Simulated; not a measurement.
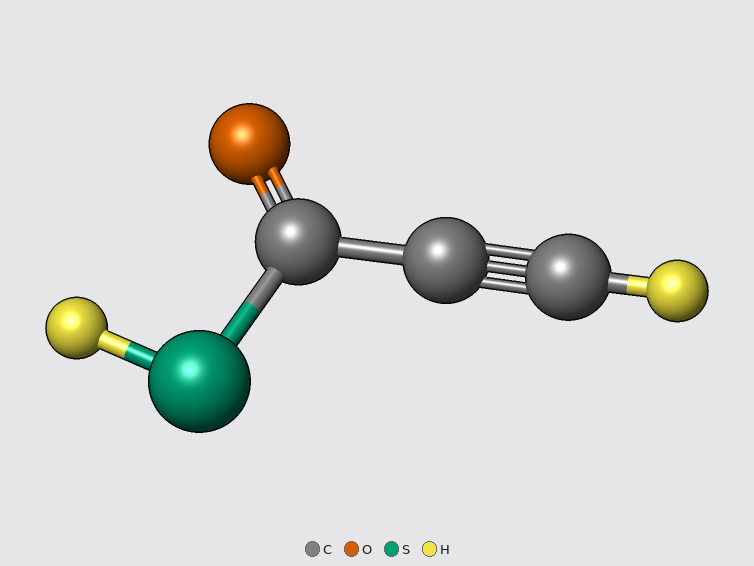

Simulated data, not a measurement (program: the program).

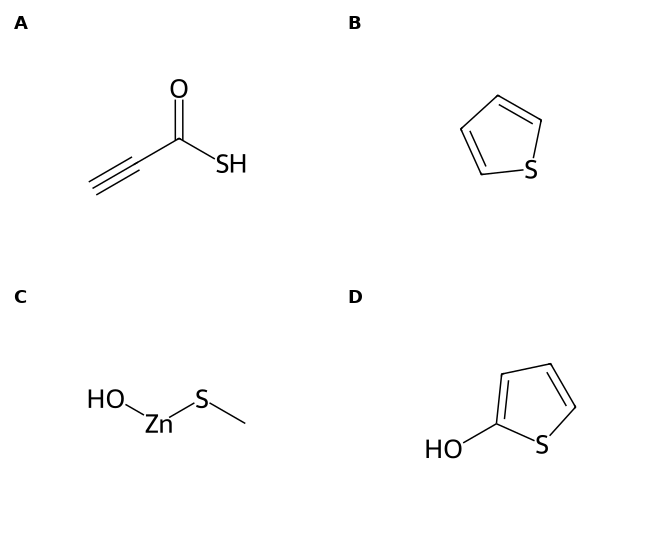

Which structural formula matches the 3D model?

A, `C#CC(=O)S`.

Run times: 4 timed runs behind this (inputs of 7 to 10 atoms) took 11 to 35 s of wall time each, on 2 to 4 threads of various AMD EPYC, Arm Neoverse and Intel Xeon processors. The hosts were shared, and the program was a development build.
